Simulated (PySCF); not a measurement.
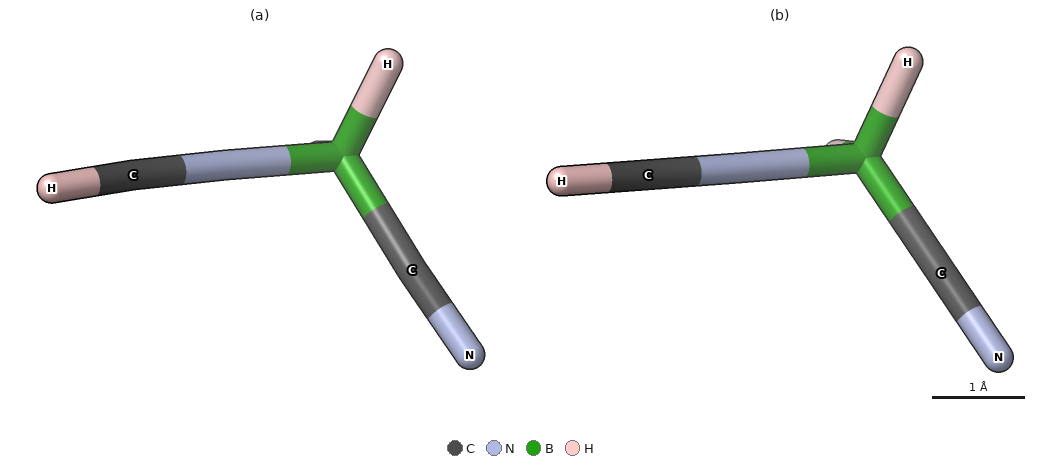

The structure of C2H3BN2 before (left) and after (right) a relaxation, at one scale.

The picture is a stick view, seen at a tilt.

The start comes from GFN2-xTB. Its atoms were then displaced at random by about 0.01 Å.

Theory: PySCF 2.14.0, density-fitted response routines, PBE0-D3(BJ)/def2-SVP geometry optimisation, gas phase. 

**What changed between the two?**

Over 7 geometry steps the energy falls by 0.217 eV. The largest move after the best rigid fit is that of an H atom, 0.14 Å. Largest moves by element: H 0.14 Å, C 0.12 Å, N 0.10 Å, B 0.03 Å. Near-neighbour distances that change, for instance: B–N 1.465 → 1.544 Å, B–H 1.173 → 1.219 Å, B–C 1.532 → 1.573 Å, C–H 1.040 → 1.081 Å. Among the angles between lasting bonds that change: B–C–N 175.3° → 180.0°, N–B–C 103.9° → 107.2°, N–C–H 176.9° → 180.0°.

Run time: the PBE0-D3(BJ)/def2-SVP geometry optimisation behind this (8 atoms in its input) took 17 s of wall time on one thread of Arm Neoverse V1, with a peak memory of 0.36 GiB. The host was shared, so the time is rough.
